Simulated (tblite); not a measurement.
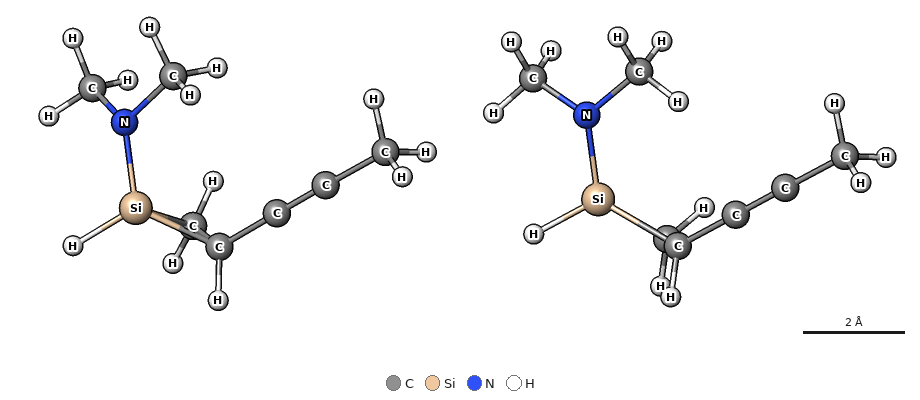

Two geometries of C$_{7}$H$_{13}$NSi, drawn at one scale. One is the start of a relaxation, the other its converged end. A ball-and-stick model, seen at a tilt.

Method: GFN2-xTB geometry optimisation, gas phase in tblite 0.8.0. 

**Which one is relaxed?**

The right one is the relaxed one. Over 160 geometry steps the energy falls by 17.5 kcal/mol. The largest move after the best rigid fit is that of an H atom, 1.03 Å. By element the largest moves are H 1.03 Å, Si 0.57 Å, C 0.50 Å, N 0.28 Å. Near-neighbour distances that change, for instance: C–C 1.476 → 1.558 Å, C–Si 1.834 → 1.896 Å, C–N 1.474 → 1.443 Å, H–Si 1.475 → 1.454 Å. Among the angles between lasting bonds that change: C–Si–N 105.4° → 127.0°, C–Si–H 105.3° → 118.6°, Si–C–H 113.0° → 122.7°.

The GFN2-xTB geometry optimisation behind this (22 atoms in its input) took 2.5 s (wall time) on one thread of Arm Neoverse N1, with a peak memory of 0.18 GiB. The host was shared with other jobs.
